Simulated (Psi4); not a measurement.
# GeSe (Germanium monoselenide): M06-2X/aug-cc-pVTZ

What is the energy change on altering one bond length of GeSe (Germanium monoselenide) at M06-2X/aug-cc-pVTZ? 

The calculation is run with Psi4 1.11.

3 further runs of the same task are left out: 3 that didn't finish.

### 1 The structure to begin with

GeSe: 2 atoms, total charge 0, spin state singlet. SMILES: `[Ge-]#[Se+]`. The bond length is the measured one.

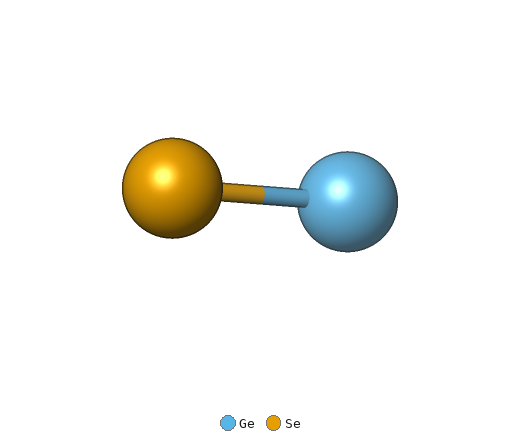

The structure, seen from a chosen angle (germanium blue, selenium amber).

### 2 Energy and forces at M06-2X/aug-cc-pVTZ

Contents of gese.inp:

```
memory 1600 MB

molecule {
  0 1
  Ge
  Se 1 R2

  R2 = 2.134629
  symmetry c1
  no_reorient
  no_com
}

set globals {
  basis                aug-cc-pVTZ
  puream               true
  e_convergence        1e-09
  d_convergence        1e-08
  scf_type             pk
  dft_radial_points    99
  dft_spherical_points 590
}

e_tot, wfn = gradient('m06-2x', return_wfn=True)
oeprop(wfn, 'DIPOLE', 'MULLIKEN_CHARGES', 'QUADRUPOLE', title='M06-2X')
print_variables()
```

The run is started by

```bash
$ psi4 -i gese.inp -o gese.out -n 1
```

gese.out:

```text
Psi4 1.11 release

gradient() will perform analytic gradient computation.

   => Loading Basis Set <=

    Name: AUG-CC-PVTZ
    Role: ORBITAL
    Keyword: BASIS

         ---------------------------------------------------------
                                   SCF
                              RKS Reference
                        1 Threads,   1525 MiB Core
         ---------------------------------------------------------

  ==> Geometry <==

    Molecular point group: c1
    Full point group: C_inf_v

    Geometry (in Angstrom), charge = 0, multiplicity = 1:

       Center              X                  Y                   Z               Mass
    ------------   -----------------  -----------------  -----------------  -----------------
         GE           0.000000000000     0.000000000000    -1.108909750342    73.921177761000
         SE           0.000000000000     0.000000000000     1.025719249658    79.916521800000

  Running in c1 symmetry.

  Rotational constants: A = ************  B =      0.09634  C =      0.09634 [cm^-1]
  Rotational constants: A = ************  B =   2888.21630  C =   2888.21630 [MHz]
  Nuclear repulsion =  269.716566770600366

  Charge       = 0
  Multiplicity = 1
  Electrons    = 66
  Nalpha       = 33
  Nbeta        = 33

  ==> Algorithm <==

  SCF Algorithm Type is PK.
  DIIS enabled.
  MOM disabled.
  Fractional occupation disabled.
  Guess Type is SAD.
  Energy threshold   = 1.00e-09
  Density threshold  = 1.00e-08
  Integral threshold = 1.00e-12

  ==> Primary Basis <==

  Basis Set: AUG-CC-PVTZ
    Blend: AUG-CC-PVTZ
    Number of shells: 38
    Number of basis functions: 118
    Number of Cartesian functions: 138
    Spherical Harmonics?: true
    Max angular momentum: 3

  ==> DFT Potential <==

   => LibXC <=

    Version 7.1.2

   => Composite Functional: M06-2X <=

    Deriv               =              1
    GGA                 =           TRUE
    Meta                =           TRUE

    Exchange Hybrid     =           TRUE
    MP2 Hybrid          =          FALSE

   => Exchange Functionals <=

    1.0000   XC_HYB_MGGA_X_M06_2X

   => Exact (HF) Exchange <=

    0.5400               HF

   => Correlation Functionals <=

    1.0000   XC_MGGA_C_M06_2X

   => LibXC Density Thresholds  <==

    XC_MGGA_C_M06_2X:  1.00E-12
    XC_HYB_MGGA_X_M06_2X:  1.00E-15

   => Molecular Quadrature <=

    Radial Scheme          =       TREUTLER
    Pruning Scheme         =           NONE
    Nuclear Scheme         =       TREUTLER

    Blocking Scheme        =         OCTREE
    BS radius alpha        =              1
    Pruning alpha          =              1
    Radial Points          =             99
    Spherical Points       =            590
    Total Points           =         113793
    Total Blocks           =           1002
    Max Points             =            256
    Max Functions          =            118
    Weights Tolerance      =       1.00E-15

  ==> Integral Setup <==

  Using in-core PK algorithm.
   Calculation information:
      Number of atoms:                   2
      Number of AO shells:              38
      Number of primitives:            246
      Number of atomic orbitals:       138
      Number of basis functions:       118

      Integral cutoff                 1.00e-12
      Number of threads:                 1

  Performing in-core PK
  Using 49301462 doubles for integral storage.
  We computed 274831 shell quartets total.
  Whereas there are 274911 unique shell quartets.

  ==> DiskJK: Disk-Based J/K Matrices <==

    J tasked:                  Yes
    K tasked:                  Yes
    wK tasked:                  No
    Memory [MiB]:             1029
    Schwarz Cutoff:          1E-12

  Cached 12.6% of DFT collocation blocks in 0.108 [GiB].

  Minimum eigenvalue in the overlap matrix is 2.4826640642E-04.
  Reciprocal condition number of the overlap matrix is 4.9781054694E-05.
    Using symmetric orthogonalization.

  ==> Pre-Iterations <==

  SCF Guess: Superposition of Atomic Densities via on-the-fly atomic UHF (no occupation information).

   -------------------------
    Irrep   Nso     Nmo
   -------------------------
     A        118     118
   -------------------------
    Total     118     118
   -------------------------

  ==> Iterations <==

                        Total Energy        Delta E     RMS |[F,P]|

   @RKS iter SAD: -4472.19052435234062   -4.47219e+03   0.00000e+00
   @RKS iter   1: -4477.40745950487599   -5.21694e+00   2.04741e-02 DIIS/ADIIS
   @RKS iter   2: -4477.78475313115086   -3.77294e-01   1.95776e-02 DIIS/ADIIS
   @RKS iter   3: -4478.69706795465936   -9.12315e-01   1.51721e-03 DIIS/ADIIS
   @RKS iter   4: -4478.70059498782120   -3.52703e-03   7.80015e-04 DIIS/ADIIS
   @RKS iter   5: -4478.70346678121314   -2.87179e-03   3.08329e-04 DIIS/ADIIS
   @RKS iter   6: -4478.70456682562690   -1.10004e-03   1.81009e-05 DIIS
   @RKS iter   7: -4478.70456948428455   -2.65866e-06   2.65819e-06 DIIS
   @RKS iter   8: -4478.70456957278566   -8.85011e-08   1.04726e-06 DIIS
   @RKS iter   9: -4478.70456958491650   -1.21308e-08   2.82567e-07 DIIS
   @RKS iter  10: -4478.70456958607701   -1.16052e-09   4.40405e-08 DIIS
   @RKS iter  11: -4478.70456958611703   -4.00178e-11   6.61307e-09 DIIS
  Energy and wave function converged.

  ==> Post-Iterations <==

   Electrons on quadrature grid:
      Ntotal   =   65.9999998380 ; deviation = -1.620e-07

    Orbital Energies [Eh]
    ---------------------

    Doubly Occupied:

       1A   -456.315658     2A   -401.060076     3A    -58.885345
       4A    -52.941337     5A    -52.941337     6A    -52.941202
       7A    -50.573195     8A    -45.097543     9A    -45.097543
      10A    -45.095245    11A     -8.118272    12A     -6.539896
      13A     -6.052177    14A     -6.051712    15A     -6.051712
      16A     -4.702465    17A     -4.702465    18A     -4.694553
      19A     -2.322657    20A     -2.321778    21A     -2.321778
      22A     -2.321395    23A     -2.321392    24A     -1.441589
      25A     -1.441586    26A     -1.433570    27A     -1.433570
      28A     -1.433471    29A     -0.758336    30A     -0.503452
      31A     -0.320222    32A     -0.314762    33A     -0.314762

    Virtual:

      34A     -0.061811    35A     -0.061811    36A      0.008986
      37A      0.009727    38A      0.026294    39A      0.026294
      40A      0.050000    41A      0.066879    42A      0.066879
      43A      0.080541    44A      0.089100    45A      0.089101
      46A      0.131883    47A      0.136259    48A      0.136259
      49A      0.172600    50A      0.200388    51A      0.200389
      52A      0.221059    53A      0.240359    54A      0.240359
      55A      0.286190    56A      0.286190    57A      0.291259
      58A      0.350710    59A      0.350711    60A      0.391556
      61A      0.391556    62A      0.396031    63A      0.408708
      64A      0.408708    65A      0.433956    66A      0.433956
      67A      0.439036    68A      0.467031    69A      0.467032
      70A      0.470603    71A      0.531739    72A      0.531739
      73A      0.581244    74A      0.581247    75A      0.606224
      76A      0.648578    77A      0.648578    78A      0.727115
      79A      0.727115    80A      0.766804    81A      0.788675
      82A      0.788676    83A      0.874202    84A      0.936727
      85A      0.936727    86A      1.113308    87A      1.235107
      88A      1.235108    89A      1.237632    90A      1.237632
      91A      1.265855    92A      1.265858    93A      1.279733
      94A      1.299762    95A      1.299762    96A      1.331218
      97A      1.331218    98A      1.382096    99A      1.628498
     100A      1.628498   101A      1.691685   102A      1.691685
     103A      1.734130   104A      1.751915   105A      1.751915
     106A      1.764780   107A      1.764816   108A      1.789516
     109A      1.789526   110A      1.935560   111A      1.935560
     112A      1.978851   113A      2.003364   114A      2.003364
     115A      2.030974   116A      2.205967   117A      3.582995
     118A      3.857949

    Final Occupation by Irrep:
              A
    DOCC [    33 ]
    NA   [    33 ]
    NB   [    33 ]

  @RKS Final Energy: -4478.70456958611703

   => Energetics <=

    Nuclear Repulsion Energy =            269.7165667706003660
    One-Electron Energy =               -6777.5486730932479986
    Two-Electron Energy =                2107.4562519280575543
    DFT Exchange-Correlation Energy =     -78.3287151915275928
    Empirical Dispersion Energy =           0.0000000000000000
    VV10 Nonlocal Energy =                  0.0000000000000000
    Total Energy =                      -4478.7045695861170316

Computation Completed

Properties will be evaluated at   0.000000,   0.000000,   0.000000 [a0]

Properties computed using the SCF density matrix

 Multipole Moments:

 ------------------------------------------------------------------------------------
     Multipole            Electronic (a.u.)      Nuclear  (a.u.)        Total (a.u.)
 ------------------------------------------------------------------------------------

 L = 1.  Multiply by 2.5417464519 to convert [e a0] to [Debye]
 Dipole X            :          0.0000000            0.0000000            0.0000000
 Dipole Y            :         -0.0000000            0.0000000           -0.0000000
 Dipole Z            :          0.3178112           -1.1539755           -0.8361643
 Magnitude           :                                                    0.8361643

 ------------------------------------------------------------------------------------

	total time  =         85 seconds =       1.42 minutes

         ------------------------------------------------------------
                                   SCF GRAD
         ------------------------------------------------------------

  ==> Geometry <==

    Molecular point group: c1
    Full point group: C_inf_v

    Geometry (in Angstrom), charge = 0, multiplicity = 1:

       Center              X                  Y                   Z               Mass
    ------------   -----------------  -----------------  -----------------  -----------------
         GE           0.000000000000     0.000000000000    -1.108909750342    73.921177761000
         SE           0.000000000000     0.000000000000     1.025719249658    79.916521800000

  Nuclear repulsion =  269.716566770600366

  ==> Basis Set <==

  Basis Set: AUG-CC-PVTZ
    Blend: AUG-CC-PVTZ
    Number of shells: 38
    Number of basis functions: 118
    Number of Cartesian functions: 138
    Spherical Harmonics?: true
    Max angular momentum: 3

  ==> DirectJKGrad: Integral-Direct SCF Gradients <==

    Gradient:                    1
    J tasked:                  Yes
    K tasked:                  Yes
    wK tasked:                  No
    Integrals threads:           1
    Schwarz Cutoff:          1E-12

  ==> DFT Potential <==

   => LibXC <=

    Version 7.1.2

   => Composite Functional: M06-2X <=

    Deriv               =              1
    GGA                 =           TRUE
    Meta                =           TRUE

    Exchange Hybrid     =           TRUE
    MP2 Hybrid          =          FALSE

   => Exchange Functionals <=

    1.0000   XC_HYB_MGGA_X_M06_2X

   => Exact (HF) Exchange <=

    0.5400               HF

   => Correlation Functionals <=

    1.0000   XC_MGGA_C_M06_2X

   => LibXC Density Thresholds  <==

    XC_MGGA_C_M06_2X:  1.00E-12
    XC_HYB_MGGA_X_M06_2X:  1.00E-15

   => Molecular Quadrature <=

    Radial Scheme          =       TREUTLER
    Pruning Scheme         =           NONE
    Nuclear Scheme         =       TREUTLER

    Blocking Scheme        =         OCTREE
    BS radius alpha        =              1
    Pruning alpha          =              1
    Radial Points          =             99
    Spherical Points       =            590
    Total Points           =         113793
    Total Blocks           =           1002
    Max Points             =            256
    Max Functions          =            118
    Weights Tolerance      =       1.00E-15

  -Total Gradient:
     Atom            X                  Y                   Z
    ------   -----------------  -----------------  -----------------
       1        0.000000000002     0.000000000001     0.005167954461
       2       -0.000000000003     0.000000000001    -0.005217515240

	total time  =        303 seconds =       5.05 minutes

Properties will be evaluated at   0.000000,   0.000000,   0.000000 [a0]

Properties computed using the M06-2X density matrix

 Multipole Moments:

 ------------------------------------------------------------------------------------
     Multipole            Electronic (a.u.)      Nuclear  (a.u.)        Total (a.u.)
 ------------------------------------------------------------------------------------

 L = 1.  Multiply by 2.5417464519 to convert [e a0] to [Debye]
 Dipole X            :          0.0000000            0.0000000            0.0000000
 Dipole Y            :         -0.0000000            0.0000000           -0.0000000
 Dipole Z            :          0.3178112           -1.1539755           -0.8361643
 Magnitude           :                                                    0.8361643

 L = 2.  Multiply by 1.3450342976 to convert [e a0^2] to [Debye ang]
 Quadrupole XX       :        -26.3595849            0.0000000          -26.3595849
 Quadrupole XY       :         -0.0000000            0.0000000           -0.0000000
 Quadrupole XZ       :         -0.0000000            0.0000000           -0.0000000
 Quadrupole YY       :        -26.3595849            0.0000000          -26.3595849
 Quadrupole YZ       :          0.0000000            0.0000000            0.0000000
 Quadrupole ZZ       :       -294.8208008          268.2626252          -26.5581756
 Traceless XX        :         89.4870720          -89.4208751            0.0661969
 Traceless YY        :         89.4870720          -89.4208751            0.0661969
 Traceless ZZ        :       -178.9741439          178.8417501           -0.1323938

 ------------------------------------------------------------------------------------
  Mulliken Charges: (a.u.)
   Center  Symbol    Alpha    Beta     Spin     Total
       1    GE    15.91655 15.91655  0.00000  0.16690
       2    SE    17.08345 17.08345  0.00000 -0.16690

   Total alpha = 33.00000, Total beta = 33.00000, Total charge =  0.00000

  Variable Map:
  ----------------------------------------------------------------------------
  "CURRENT ENERGY"              =>   -4478.704569586117
  "CURRENT REFERENCE ENERGY"    =>   -4478.704569586117
  "DD SOLVATION ENERGY"         =>       0.000000000000
  "DFT FUNCTIONAL TOTAL ENERGY" =>   -4478.704569586117
  "DFT TOTAL ENERGY"            =>   -4478.704569586117
  "DFT VV10 ENERGY"             =>       0.000000000000
  "DFT XC ENERGY"               =>     -78.328715191528
  "GRID ELECTRONS ALPHA"        =>      32.999999918988
  "GRID ELECTRONS BETA"         =>      32.999999918988
  "GRID ELECTRONS TOTAL"        =>      65.999999837976
  "NUCLEAR REPULSION ENERGY"    =>     269.716566770600
  "ONE-ELECTRON ENERGY"         =>   -6777.548673093248
  "PCM POLARIZATION ENERGY"     =>       0.000000000000
  "PE ENERGY"                   =>       0.000000000000
  "SCF ITERATION ENERGY"        =>   -4478.704569586117
  "SCF ITERATIONS"              =>      11.000000000000
  "SCF TOTAL ENERGY"            =>   -4478.704569586117
  "TWO-ELECTRON ENERGY"         =>    2107.456251928058
  "XC GRID RADIAL POINTS"       =>      99.000000000000
  "XC GRID SPHERICAL POINTS"    =>     590.000000000000
  "XC GRID TOTAL POINTS"        =>  113793.000000000000

  Array Variable Map:
  ----------------------------------------------------------------------------
  "CURRENT DIPOLE"              =>       0.000000000012 ... -0.836164286386 1 by 3
  "CURRENT GRADIENT"            =>       0.000000000002 ... -0.005217515240 2 by 3
  "DFT TOTAL GRADIENT"          =>       0.000000000002 ... -0.005217515240 2 by 3
  "M06-2X DIPOLE"               =>       0.000000000012 ... -0.836164286386 1 by 3
  "M06-2X QUADRUPOLE"           =>     -26.359584887864 ... -26.558175552351 1 by 6
  "SCF DIPOLE"                  =>       0.000000000012 ... -0.836164286386 1 by 3
  "SCF TOTAL ENERGIES"          =>   -4472.190524352341 ... -4478.704569586117 1 by 12
  "SCF TOTAL GRADIENT"          =>       0.000000000002 ... -0.005217515240 2 by 3

    Psi4 run time: 0:06:27.92
```

Run time: 6.5 min. Hardware: 1 thread of AMD EPYC 7R43 (Zen 3), shared host; peak memory 1.5 GiB.

[end of part 1 of 2]
